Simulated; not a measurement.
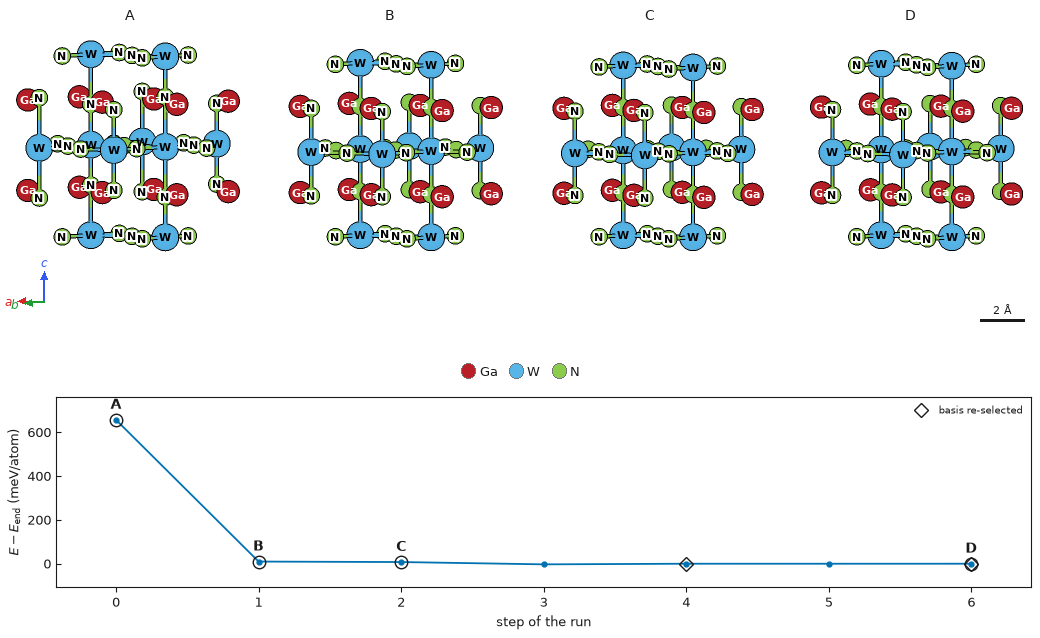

Frames of a relaxation of solid GaWN3 (built on the CsInF3-225 type type), marked on the history of the run. Style: ball-and-stick. Shown: the atoms within 5.8 Å of the atom that moves most (axes of the conventional cell (4 times the calculation's cell)), from a free direction. Lengths and directions refer to the drawn axes.

Level of theory: DFT, PBEsol, plane waves, PAW. Settings: plane-wave cutoff 420 eV; k-point mesh 4 × 4 × 4; occupations fermi dirac; smearing width 0.03 eV; no spin polarisation; cell and atoms relaxed; force threshold 0.01 eV/Å; at most 120 steps.

> Describe the path.

The largest moves relative to the cell, 0.21 Å, are those of N atoms. W and Ga stay in place. The volume changes by −14.9 %, with a = b = c 8.340 → 7.905 Å (−5.2 %). Some distances before and after: N–W 2.311 → 1.976 Å, N–W 1.860 → 1.976 Å. The space group (tolerance 0.01 Å) goes from Fm-3m (No. 225) to Pm-3m (No. 221). The energy falls by 657 meV per atom in 4 accepted moves (6 points after the start). Largest force component: 7.5 eV/Å at the start, under 0.0001 eV/Å at the end. The pressure goes from −7.07 to 0.00 GPa. At 2 points the geometry stayed and the basis and grid were re-selected for the new cell (energy shift of 2.9 meV per atom at most each time). Energy changes below include the shifts from bases selected anew. From step 0 to 1: N atoms move most (0.19 Å), volume −13.5 %, energy −647 meV per atom. From step 1 to 2: N atoms move most (0.04 Å), volume −4.5 %, energy −2.2 meV per atom. From step 2 to 6: volume +3.0 %, energy −7.6 meV per atom.

```
step  E − E(0), meV/atom  largest force component, eV/Å  pressure, GPa  volume, Å³/atom                      note
   0                0.00                         7.4668          -7.07           14.504                          
   1             -646.91                         1.3060          -2.60           12.545                          
   2             -649.07                         0.7492           7.50           11.985                          
   3             -659.60                         0.0003           0.01           12.371                          
   4             -656.74                         0.0004          -0.37           12.371  same geometry, new basis
   5             -656.83                         0.0000           0.00           12.350                          
   6             -656.69                         0.0000           0.00           12.350  same geometry, new basis
```

Run time: the PBEsol relaxation behind this (10 atoms in its input) took 6.4 s on 4 threads of Arm Neoverse V2, with a peak memory of 0.53 GiB. Launch command: `dft run input.yaml --threads 4 --pin off --max-ram 4608MiB --backend cpu --events-out ev --progress --plain --runs-dir out`. The host was shared, and the program was a development build.
